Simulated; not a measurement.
**Molecular dynamics, with input and output: AlNH₄O (part 1 of 4)**

The run: molecular dynamics of AlNH₄O. Method and program: RKS PBE-D4/6-31G.

It belongs to a series of runs on one base structure; here: dynamics from the start. Figures and captions count atoms from 1; the log counts them from 0 in places.

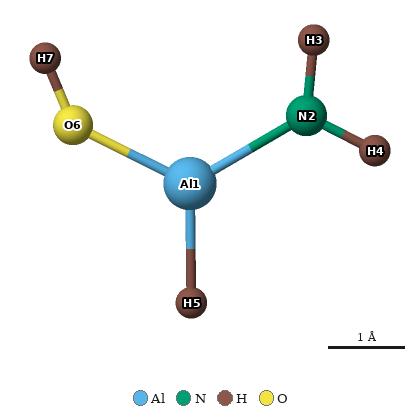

*The input geometry (ball-and-stick view, seen on its broad side; atoms are numbered from 1 in the order of the input). Sticks mark near contacts.*

Bond lengths as drawn: Al–H 1.60 Å, Al–N 1.80 Å, Al–O 1.74 Å, H–N 1.02 Å and H–O 0.97 Å.

**The input**
```yaml
crystal:
  periodic: [false, false, false]
  atoms:
    - { symbol: Al, position_ang: [0.026668, -0.059858, 0.067133] }
    - { symbol: "N", position_ang: [0.011846, -0.01554, 1.868832] }
    - { symbol: H, position_ang: [-0.795775, -0.178207, 2.467846] }
    - { symbol: H, position_ang: [0.849691, 0.183755, 2.414762] }
    - { symbol: H, position_ang: [1.383585, 0.219088, -0.731281] }
    - { symbol: O, position_ang: [-1.389707, -0.397573, -0.877619] }
    - { symbol: H, position_ang: [-2.328007, -0.598365, -0.741174] }
basis:
  gaussian: { orbitals: "6-31G" }
hamiltonian:
  xc: pbe
  dispersion: d4
md:
  timestep: 0.5
  n_steps: 150
  ensemble: nvt_langevin
  temperature: 700.0
  initial_velocities: maxwell_boltzmann
  seed: 882640
  friction: 0.005
```

Hardware: 1 thread of Arm Neoverse V2, 24 GiB of memory available, shared host.

Command:
```bash
dft run input.yaml --threads 1 --pin off --max-ram 2048MiB --backend cpu --events-out ev --progress --plain --runs-dir out
```

**The program's output**
```
Engine: dft, aarch64-unknown-linux-gnu
Functional definition: PBE
  parameter kappa = 0.804
  parameter beta = 0.06672455060314922
  exchange = pbe_x(kappa = kappa, mu = beta*pi^2/3)
  correlation = pbe_c(beta = beta)
521 factors; integrals over basis functions are off by at most 1.7e-4 eV
mean field evaluation 1: about -10176.9928 eV, gradient 8.6e1 eV
mean field evaluation 2: about -10124.9592 eV, gradient 1.6e2 eV
mean field evaluation 4: about -10190.7763 eV, gradient 1.6e1 eV
mean field evaluation 8: about -10191.3192 eV, gradient 2.9e-1 eV
mean field -10191.31944585 eV, -374.5240817107 hartree, gradient 2.8e-5 eV, S^2 0.000000; 0 other end points of the search recorded, 0 dependent functions left out
the calculation of the forces begins
reference -10191.31948796 eV, -374.5240832581 hartree; 16, 16 occupied and 23, 23 virtual orbitals, 521 factors
md step     0: t =     0.00 fs  T =   600.0 K  F+E_penalty+E_count = -10191.40618987 eV  E_kin = 0.542892 eV  (23 SCF iters)
these checks for a lower state are left out or cut short: starts, cluster_reference, orbital_swaps, neighbouring_geometries, increment
521 factors; integrals over basis functions are off by at most 1.7e-4 eV
mean field evaluation 16: about -10191.3069 eV, gradient 1.2e0 eV
mean field -10191.30269539 eV, -374.5234661424 hartree, gradient 1.6e-5 eV, S^2 0.000000; 0 other end points of the search recorded, 0 dependent functions left out
the calculation of the forces begins
reference -10191.30273752 eV, -374.5234676906 hartree; 16, 16 occupied and 23, 23 virtual orbitals, 521 factors
md step     1: t =     0.50 fs  T =   605.1 K  F+E_penalty+E_count = -10191.38931354 eV  E_kin = 0.547513 eV  (26 SCF iters, 3 dispersion substeps)
[... from here on the SCF iterations and repeated set-up lines of each step are left out, up to the last step ...]
md step     2: t =     1.00 fs  T =   506.7 K  F+E_penalty+E_count = -10191.34608172 eV  E_kin = 0.458436 eV  (26 SCF iters, 3 dispersion substeps)
md step     3: t =     1.50 fs  T =   462.9 K  F+E_penalty+E_count = -10191.29689195 eV  E_kin = 0.418818 eV  (26 SCF iters, 3 dispersion substeps)
md step     4: t =     2.00 fs  T =   415.9 K  F+E_penalty+E_count = -10191.25895308 eV  E_kin = 0.376336 eV  (26 SCF iters, 3 dispersion substeps)
md step     5: t =     2.50 fs  T =   378.0 K  F+E_penalty+E_count = -10191.24554084 eV  E_kin = 0.342035 eV  (21 SCF iters, 3 dispersion substeps)
md step     6: t =     3.00 fs  T =   401.9 K  F+E_penalty+E_count = -10191.25862641 eV  E_kin = 0.363635 eV  (26 SCF iters, 3 dispersion substeps)
md step     7: t =     3.50 fs  T =   418.3 K  F+E_penalty+E_count = -10191.28560083 eV  E_kin = 0.378451 eV  (26 SCF iters, 3 dispersion substeps)
md step     8: t =     4.00 fs  T =   438.7 K  F+E_penalty+E_count = -10191.30530590 eV  E_kin = 0.396911 eV  (26 SCF iters, 3 dispersion substeps)
md step     9: t =     4.50 fs  T =   441.5 K  F+E_penalty+E_count = -10191.30288420 eV  E_kin = 0.399500 eV  (26 SCF iters, 3 dispersion substeps)
md step    10: t =     5.00 fs  T =   399.0 K  F+E_penalty+E_count = -10191.27388540 eV  E_kin = 0.361004 eV  (26 SCF iters, 3 dispersion substeps)
md step    11: t =     5.50 fs  T =   353.8 K  F+E_penalty+E_count = -10191.22518211 eV  E_kin = 0.320092 eV  (26 SCF iters, 3 dispersion substeps)
md step    12: t =     6.00 fs  T =   311.0 K  F+E_penalty+E_count = -10191.17103895 eV  E_kin = 0.281389 eV  (26 SCF iters, 3 dispersion substeps)
md step    13: t =     6.50 fs  T =   268.0 K  F+E_penalty+E_count = -10191.12935189 eV  E_kin = 0.242497 eV  (26 SCF iters, 3 dispersion substeps)
md step    14: t =     7.00 fs  T =   215.6 K  F+E_penalty+E_count = -10191.11187153 eV  E_kin = 0.195041 eV  (21 SCF iters, 3 dispersion substeps)
md step    15: t =     7.50 fs  T =   222.8 K  F+E_penalty+E_count = -10191.11814992 eV  E_kin = 0.201557 eV  (21 SCF iters, 3 dispersion substeps)
md step    16: t =     8.00 fs  T =   257.4 K  F+E_penalty+E_count = -10191.14091262 eV  E_kin = 0.232878 eV  (26 SCF iters, 3 dispersion substeps)
md step    17: t =     8.50 fs  T =   295.8 K  F+E_penalty+E_count = -10191.17036811 eV  E_kin = 0.267602 eV  (26 SCF iters, 3 dispersion substeps)
md step    18: t =     9.00 fs  T =   308.0 K  F+E_penalty+E_count = -10191.18994610 eV  E_kin = 0.278689 eV  (24 SCF iters, 3 dispersion substeps)
md step    19: t =     9.50 fs  T =   293.4 K  F+E_penalty+E_count = -10191.18841519 eV  E_kin = 0.265514 eV  (26 SCF iters, 3 dispersion substeps)
md step    20: t =    10.00 fs  T =   291.4 K  F+E_penalty+E_count = -10191.16521892 eV  E_kin = 0.263706 eV  (26 SCF iters, 3 dispersion substeps)
md step    21: t =    10.50 fs  T =   268.5 K  F+E_penalty+E_count = -10191.12667518 eV  E_kin = 0.242912 eV  (26 SCF iters, 3 dispersion substeps)
md step    22: t =    11.00 fs  T =   224.7 K  F+E_penalty+E_count = -10191.08854274 eV  E_kin = 0.203330 eV  (26 SCF iters, 3 dispersion substeps)
md step    23: t =    11.50 fs  T =   187.7 K  F+E_penalty+E_count = -10191.07072237 eV  E_kin = 0.169868 eV  (22 SCF iters, 3 dispersion substeps)
md step    24: t =    12.00 fs  T =   204.4 K  F+E_penalty+E_count = -10191.08195556 eV  E_kin = 0.184938 eV  (21 SCF iters, 3 dispersion substeps)
md step    25: t =    12.50 fs  T =   253.3 K  F+E_penalty+E_count = -10191.11354560 eV  E_kin = 0.229179 eV  (26 SCF iters, 3 dispersion substeps)
md step    26: t =    13.00 fs  T =   279.8 K  F+E_penalty+E_count = -10191.14712932 eV  E_kin = 0.253149 eV  (26 SCF iters, 3 dispersion substeps)
md step    27: t =    13.50 fs  T =   318.6 K  F+E_penalty+E_count = -10191.16564560 eV  E_kin = 0.288277 eV  (26 SCF iters, 3 dispersion substeps)
md step    28: t =    14.00 fs  T =   314.4 K  F+E_penalty+E_count = -10191.15820211 eV  E_kin = 0.284449 eV  (26 SCF iters, 3 dispersion substeps)
md step    29: t =    14.50 fs  T =   289.5 K  F+E_penalty+E_count = -10191.12617886 eV  E_kin = 0.261953 eV  (26 SCF iters, 3 dispersion substeps)
md step    30: t =    15.00 fs  T =   251.0 K  F+E_penalty+E_count = -10191.08457159 eV  E_kin = 0.227084 eV  (26 SCF iters, 3 dispersion substeps)
md step    31: t =    15.50 fs  T =   206.1 K  F+E_penalty+E_count = -10191.05620842 eV  E_kin = 0.186501 eV  (27 SCF iters, 3 dispersion substeps)
md step    32: t =    16.00 fs  T =   215.1 K  F+E_penalty+E_count = -10191.05270300 eV  E_kin = 0.194591 eV  (22 SCF iters, 3 dispersion substeps)
md step    33: t =    16.50 fs  T =   250.1 K  F+E_penalty+E_count = -10191.07378044 eV  E_kin = 0.226296 eV  (21 SCF iters, 3 dispersion substeps)
md step    34: t =    17.00 fs  T =   297.2 K  F+E_penalty+E_count = -10191.11519819 eV  E_kin = 0.268938 eV  (26 SCF iters, 3 dispersion substeps)
md step    35: t =    17.50 fs  T =   327.9 K  F+E_penalty+E_count = -10191.16050520 eV  E_kin = 0.296723 eV  (26 SCF iters, 3 dispersion substeps)
md step    36: t =    18.00 fs  T =   350.5 K  F+E_penalty+E_count = -10191.19388249 eV  E_kin = 0.317125 eV  (26 SCF iters, 3 dispersion substeps)
md step    37: t =    18.50 fs  T =   379.0 K  F+E_penalty+E_count = -10191.20698002 eV  E_kin = 0.342893 eV  (26 SCF iters, 3 dispersion substeps)
md step    38: t =    19.00 fs  T =   388.8 K  F+E_penalty+E_count = -10191.19521495 eV  E_kin = 0.351828 eV  (24 SCF iters, 3 dispersion substeps)
md step    39: t =    19.50 fs  T =   372.3 K  F+E_penalty+E_count = -10191.16102696 eV  E_kin = 0.336834 eV  (26 SCF iters, 3 dispersion substeps)
md step    40: t =    20.00 fs  T =   355.1 K  F+E_penalty+E_count = -10191.11818997 eV  E_kin = 0.321267 eV  (26 SCF iters, 3 dispersion substeps)
md step    41: t =    20.50 fs  T =   324.2 K  F+E_penalty+E_count = -10191.09131961 eV  E_kin = 0.293373 eV  (26 SCF iters, 3 dispersion substeps)
md step    42: t =    21.00 fs  T =   320.5 K  F+E_penalty+E_count = -10191.09940173 eV  E_kin = 0.289968 eV  (21 SCF iters, 3 dispersion substeps)
md step    43: t =    21.50 fs  T =   365.5 K  F+E_penalty+E_count = -10191.14185364 eV  E_kin = 0.330745 eV  (26 SCF iters, 3 dispersion substeps)
md step    44: t =    22.00 fs  T =   457.5 K  F+E_penalty+E_count = -10191.19704752 eV  E_kin = 0.413996 eV  (26 SCF iters, 3 dispersion substeps)
md step    45: t =    22.50 fs  T =   479.0 K  F+E_penalty+E_count = -10191.23535919 eV  E_kin = 0.433421 eV  (26 SCF iters, 3 dispersion substeps)
md step    46: t =    23.00 fs  T =   442.8 K  F+E_penalty+E_count = -10191.24171255 eV  E_kin = 0.400668 eV  (26 SCF iters, 3 dispersion substeps)
md step    47: t =    23.50 fs  T =   409.6 K  F+E_penalty+E_count = -10191.21654661 eV  E_kin = 0.370613 eV  (26 SCF iters, 3 dispersion substeps)
md step    48: t =    24.00 fs  T =   375.2 K  F+E_penalty+E_count = -10191.17032271 eV  E_kin = 0.339482 eV  (25 SCF iters, 3 dispersion substeps)
md step    49: t =    24.50 fs  T =   311.3 K  F+E_penalty+E_count = -10191.12271862 eV  E_kin = 0.281674 eV  (26 SCF iters, 3 dispersion substeps)
md step    50: t =    25.00 fs  T =   267.4 K  F+E_penalty+E_count = -10191.09323692 eV  E_kin = 0.241979 eV  (26 SCF iters, 3 dispersion substeps)
md step    51: t =    25.50 fs  T =   263.5 K  F+E_penalty+E_count = -10191.08698383 eV  E_kin = 0.238437 eV  (21 SCF iters, 3 dispersion substeps)
md step    52: t =    26.00 fs  T =   284.8 K  F+E_penalty+E_count = -10191.10042757 eV  E_kin = 0.257720 eV  (26 SCF iters, 3 dispersion substeps)
md step    53: t =    26.50 fs  T =   323.7 K  F+E_penalty+E_count = -10191.12812541 eV  E_kin = 0.292876 eV  (26 SCF iters, 3 dispersion substeps)
md step    54: t =    27.00 fs  T =   371.9 K  F+E_penalty+E_count = -10191.16003994 eV  E_kin = 0.336498 eV  (26 SCF iters, 3 dispersion substeps)
md step    55: t =    27.50 fs  T =   425.5 K  F+E_penalty+E_count = -10191.18338590 eV  E_kin = 0.384974 eV  (26 SCF iters, 3 dispersion substeps)
md step    56: t =    28.00 fs  T =   426.0 K  F+E_penalty+E_count = -10191.18615229 eV  E_kin = 0.385490 eV  (26 SCF iters, 3 dispersion substeps)
md step    57: t =    28.50 fs  T =   396.5 K  F+E_penalty+E_count = -10191.16330956 eV  E_kin = 0.358790 eV  (24 SCF iters, 3 dispersion substeps)
md step    58: t =    29.00 fs  T =   353.9 K  F+E_penalty+E_count = -10191.12501747 eV  E_kin = 0.320215 eV  (26 SCF iters, 3 dispersion substeps)
md step    59: t =    29.50 fs  T =   312.0 K  F+E_penalty+E_count = -10191.09130115 eV  E_kin = 0.282289 eV  (26 SCF iters, 3 dispersion substeps)
md step    60: t =    30.00 fs  T =   289.0 K  F+E_penalty+E_count = -10191.08287618 eV  E_kin = 0.261512 eV  (21 SCF iters, 3 dispersion substeps)
md step    61: t =    30.50 fs  T =   344.0 K  F+E_penalty+E_count = -10191.11096549 eV  E_kin = 0.311235 eV  (26 SCF iters, 3 dispersion substeps)
md step    62: t =    31.00 fs  T =   383.8 K  F+E_penalty+E_count = -10191.16070887 eV  E_kin = 0.347259 eV  (26 SCF iters, 3 dispersion substeps)
md step    63: t =    31.50 fs  T =   421.1 K  F+E_penalty+E_count = -10191.20500829 eV  E_kin = 0.381056 eV  (26 SCF iters, 3 dispersion substeps)
md step    64: t =    32.00 fs  T =   415.0 K  F+E_penalty+E_count = -10191.22468986 eV  E_kin = 0.375463 eV  (26 SCF iters, 3 dispersion substeps)
md step    65: t =    32.50 fs  T =   423.9 K  F+E_penalty+E_count = -10191.21376343 eV  E_kin = 0.383536 eV  (26 SCF iters, 3 dispersion substeps)
md step    66: t =    33.00 fs  T =   367.4 K  F+E_penalty+E_count = -10191.17838267 eV  E_kin = 0.332459 eV  (26 SCF iters, 3 dispersion substeps)
md step    67: t =    33.50 fs  T =   334.8 K  F+E_penalty+E_count = -10191.13557583 eV  E_kin = 0.302971 eV  (26 SCF iters, 3 dispersion substeps)
md step    68: t =    34.00 fs  T =   294.0 K  F+E_penalty+E_count = -10191.10310744 eV  E_kin = 0.265996 eV  (27 SCF iters, 3 dispersion substeps)
md step    69: t =    34.50 fs  T =   280.6 K  F+E_penalty+E_count = -10191.09123477 eV  E_kin = 0.253868 eV  (22 SCF iters, 3 dispersion substeps)
md step    70: t =    35.00 fs  T =   283.1 K  F+E_penalty+E_count = -10191.10434455 eV  E_kin = 0.256137 eV  (22 SCF iters, 3 dispersion substeps)
md step    71: t =    35.50 fs  T =   328.8 K  F+E_penalty+E_count = -10191.13807642 eV  E_kin = 0.297492 eV  (26 SCF iters, 3 dispersion substeps)
md step    72: t =    36.00 fs  T =   385.1 K  F+E_penalty+E_count = -10191.17798536 eV  E_kin = 0.348483 eV  (26 SCF iters, 3 dispersion substeps)
md step    73: t =    36.50 fs  T =   417.6 K  F+E_penalty+E_count = -10191.20752274 eV  E_kin = 0.377814 eV  (26 SCF iters, 3 dispersion substeps)
md step    74: t =    37.00 fs  T =   430.2 K  F+E_penalty+E_count = -10191.21533382 eV  E_kin = 0.389239 eV  (26 SCF iters, 3 dispersion substeps)
md step    75: t =    37.50 fs  T =   419.0 K  F+E_penalty+E_count = -10191.19762367 eV  E_kin = 0.379149 eV  (26 SCF iters, 3 dispersion substeps)
md step    76: t =    38.00 fs  T =   387.6 K  F+E_penalty+E_count = -10191.16115762 eV  E_kin = 0.350707 eV  (24 SCF iters, 3 dispersion substeps)
md step    77: t =    38.50 fs  T =   342.3 K  F+E_penalty+E_count = -10191.12519478 eV  E_kin = 0.309746 eV  (26 SCF iters, 3 dispersion substeps)
md step    78: t =    39.00 fs  T =   341.9 K  F+E_penalty+E_count = -10191.11552131 eV  E_kin = 0.309366 eV  (21 SCF iters, 3 dispersion substeps)
md step    79: t =    39.50 fs  T =   360.4 K  F+E_penalty+E_count = -10191.14064036 eV  E_kin = 0.326117 eV  (21 SCF iters, 3 dispersion substeps)
md step    80: t =    40.00 fs  T =   442.9 K  F+E_penalty+E_count = -10191.19141615 eV  E_kin = 0.400721 eV  (26 SCF iters, 3 dispersion substeps)
md step    81: t =    40.50 fs  T =   514.3 K  F+E_penalty+E_count = -10191.24599669 eV  E_kin = 0.465343 eV  (26 SCF iters, 3 dispersion substeps)
md step    82: t =    41.00 fs  T =   550.1 K  F+E_penalty+E_count = -10191.28133072 eV  E_kin = 0.497720 eV  (26 SCF iters, 3 dispersion substeps)
md step    83: t =    41.50 fs  T =   545.4 K  F+E_penalty+E_count = -10191.28554041 eV  E_kin = 0.493463 eV  (26 SCF iters, 3 dispersion substeps)
md step    84: t =    42.00 fs  T =   483.9 K  F+E_penalty+E_count = -10191.26408862 eV  E_kin = 0.437820 eV  (26 SCF iters, 3 dispersion substeps)
md step    85: t =    42.50 fs  T =   442.3 K  F+E_penalty+E_count = -10191.23064905 eV  E_kin = 0.400207 eV  (26 SCF iters, 3 dispersion substeps)
md step    86: t =    43.00 fs  T =   409.2 K  F+E_penalty+E_count = -10191.20115041 eV  E_kin = 0.370228 eV  (26 SCF iters, 3 dispersion substeps)
md step    87: t =    43.50 fs  T =   418.7 K  F+E_penalty+E_count = -10191.18780079 eV  E_kin = 0.378865 eV  (26 SCF iters, 3 dispersion substeps)
md step    88: t =    44.00 fs  T =   440.0 K  F+E_penalty+E_count = -10191.19353867 eV  E_kin = 0.398141 eV  (26 SCF iters, 3 dispersion substeps)
md step    89: t =    44.50 fs  T =   446.4 K  F+E_penalty+E_count = -10191.21189969 eV  E_kin = 0.403903 eV  (26 SCF iters, 3 dispersion substeps)
md step    90: t =    45.00 fs  T =   461.6 K  F+E_penalty+E_count = -10191.23125514 eV  E_kin = 0.417636 eV  (26 SCF iters, 3 dispersion substeps)
md step    91: t =    45.50 fs  T =   477.8 K  F+E_penalty+E_count = -10191.24062888 eV  E_kin = 0.432305 eV  (26 SCF iters, 3 dispersion substeps)
md step    92: t =    46.00 fs  T =   442.1 K  F+E_penalty+E_count = -10191.23214412 eV  E_kin = 0.400005 eV  (26 SCF iters, 3 dispersion substeps)
md step    93: t =    46.50 fs  T =   416.0 K  F+E_penalty+E_count = -10191.20428869 eV  E_kin = 0.376405 eV  (25 SCF iters, 3 dispersion substeps)
md step    94: t =    47.00 fs  T =   358.9 K  F+E_penalty+E_count = -10191.16043320 eV  E_kin = 0.324782 eV  (26 SCF iters, 3 dispersion substeps)
md step    95: t =    47.50 fs  T =   301.6 K  F+E_penalty+E_count = -10191.11205168 eV  E_kin = 0.272862 eV  (24 SCF iters, 3 dispersion substeps)
md step    96: t =    48.00 fs  T =   275.8 K  F+E_penalty+E_count = -10191.07445300 eV  E_kin = 0.249549 eV  (26 SCF iters, 3 dispersion substeps)
md step    97: t =    48.50 fs  T =   281.7 K  F+E_penalty+E_count = -10191.06220036 eV  E_kin = 0.254878 eV  (26 SCF iters, 3 dispersion substeps)
md step    98: t =    49.00 fs  T =   290.1 K  F+E_penalty+E_count = -10191.07635653 eV  E_kin = 0.262453 eV  (26 SCF iters, 3 dispersion substeps)
md step    99: t =    49.50 fs  T =   303.4 K  F+E_penalty+E_count = -10191.10780931 eV  E_kin = 0.274495 eV  (26 SCF iters, 3 dispersion substeps)
md step   100: t =    50.00 fs  T =   340.8 K  F+E_penalty+E_count = -10191.14448783 eV  E_kin = 0.308393 eV  (26 SCF iters, 3 dispersion substeps)
md step   101: t =    50.50 fs  T =   391.3 K  F+E_penalty+E_count = -10191.17238919 eV  E_kin = 0.354056 eV  (26 SCF iters, 3 dispersion substeps)
md step   102: t =    51.00 fs  T =   415.9 K  F+E_penalty+E_count = -10191.18362893 eV  E_kin = 0.376288 eV  (26 SCF iters, 3 dispersion substeps)
md step   103: t =    51.50 fs  T =   414.9 K  F+E_penalty+E_count = -10191.16995150 eV  E_kin = 0.375426 eV  (26 SCF iters, 3 dispersion substeps)
md step   104: t =    52.00 fs  T =   380.4 K  F+E_penalty+E_count = -10191.13562883 eV  E_kin = 0.344229 eV  (26 SCF iters, 3 dispersion substeps)
md step   105: t =    52.50 fs  T =   329.3 K  F+E_penalty+E_count = -10191.09180893 eV  E_kin = 0.297983 eV  (26 SCF iters, 3 dispersion substeps)
md step   106: t =    53.00 fs  T =   285.4 K  F+E_penalty+E_count = -10191.05365861 eV  E_kin = 0.258255 eV  (26 SCF iters, 3 dispersion substeps)
md step   107: t =    53.50 fs  T =   284.6 K  F+E_penalty+E_count = -10191.03662598 eV  E_kin = 0.257499 eV  (26 SCF iters, 3 dispersion substeps)
md step   108: t =    54.00 fs  T =   282.7 K  F+E_penalty+E_count = -10191.04788207 eV  E_kin = 0.255757 eV  (26 SCF iters, 3 dispersion substeps)
md step   109: t =    54.50 fs  T =   336.4 K  F+E_penalty+E_count = -10191.08534855 eV  E_kin = 0.304369 eV  (26 SCF iters, 3 dispersion substeps)
md step   110: t =    55.00 fs  T =   419.8 K  F+E_penalty+E_count = -10191.13491078 eV  E_kin = 0.379850 eV  (26 SCF iters, 3 dispersion substeps)
md step   111: t =    55.50 fs  T =   450.8 K  F+E_penalty+E_count = -10191.17178415 eV  E_kin = 0.407871 eV  (26 SCF iters, 3 dispersion substeps)
md step   112: t =    56.00 fs  T =   454.1 K  F+E_penalty+E_count = -10191.17565917 eV  E_kin = 0.410855 eV  (26 SCF iters, 3 dispersion substeps)
md step   113: t =    56.50 fs  T =   396.7 K  F+E_penalty+E_count = -10191.14107567 eV  E_kin = 0.358984 eV  (26 SCF iters, 3 dispersion substeps)
md step   114: t =    57.00 fs  T =   332.9 K  F+E_penalty+E_count = -10191.08090306 eV  E_kin = 0.301187 eV  (24 SCF iters, 3 dispersion substeps)
md step   115: t =    57.50 fs  T =   267.5 K  F+E_penalty+E_count = -10191.02337812 eV  E_kin = 0.242001 eV  (26 SCF iters, 3 dispersion substeps)
md step   116: t =    58.00 fs  T =   261.5 K  F+E_penalty+E_count = -10190.99572018 eV  E_kin = 0.236646 eV  (26 SCF iters, 3 dispersion substeps)
md step   117: t =    58.50 fs  T =   274.2 K  F+E_penalty+E_count = -10191.01169629 eV  E_kin = 0.248138 eV  (26 SCF iters, 3 dispersion substeps)
md step   118: t =    59.00 fs  T =   327.1 K  F+E_penalty+E_count = -10191.06240703 eV  E_kin = 0.295975 eV  (26 SCF iters, 3 dispersion substeps)
md step   119: t =    59.50 fs  T =   389.2 K  F+E_penalty+E_count = -10191.12111372 eV  E_kin = 0.352198 eV  (26 SCF iters, 3 dispersion substeps)
md step   120: t =    60.00 fs  T =   416.6 K  F+E_penalty+E_count = -10191.16031613 eV  E_kin = 0.376954 eV  (26 SCF iters, 3 dispersion substeps)
md step   121: t =    60.50 fs  T =   388.3 K  F+E_penalty+E_count = -10191.16464466 eV  E_kin = 0.351301 eV  (26 SCF iters, 3 dispersion substeps)
md step   122: t =    61.00 fs  T =   354.3 K  F+E_penalty+E_count = -10191.14124054 eV  E_kin = 0.320621 eV  (26 SCF iters, 3 dispersion substeps)
md step   123: t =    61.50 fs  T =   328.5 K  F+E_penalty+E_count = -10191.10656241 eV  E_kin = 0.297239 eV  (26 SCF iters, 3 dispersion substeps)
md step   124: t =    62.00 fs  T =   310.9 K  F+E_penalty+E_count = -10191.07686496 eV  E_kin = 0.281285 eV  (26 SCF iters, 3 dispersion substeps)
md step   125: t =    62.50 fs  T =   294.9 K  F+E_penalty+E_count = -10191.06605784 eV  E_kin = 0.266870 eV  (21 SCF iters, 3 dispersion substeps)
md step   126: t =    63.00 fs  T =   301.2 K  F+E_penalty+E_count = -10191.07730275 eV  E_kin = 0.272516 eV  (21 SCF iters, 3 dispersion substeps)
md step   127: t =    63.50 fs  T =   346.2 K  F+E_penalty+E_count = -10191.11175740 eV  E_kin = 0.313218 eV  (26 SCF iters, 3 dispersion substeps)
md step   128: t =    64.00 fs  T =   411.2 K  F+E_penalty+E_count = -10191.16265839 eV  E_kin = 0.372017 eV  (26 SCF iters, 3 dispersion substeps)
```
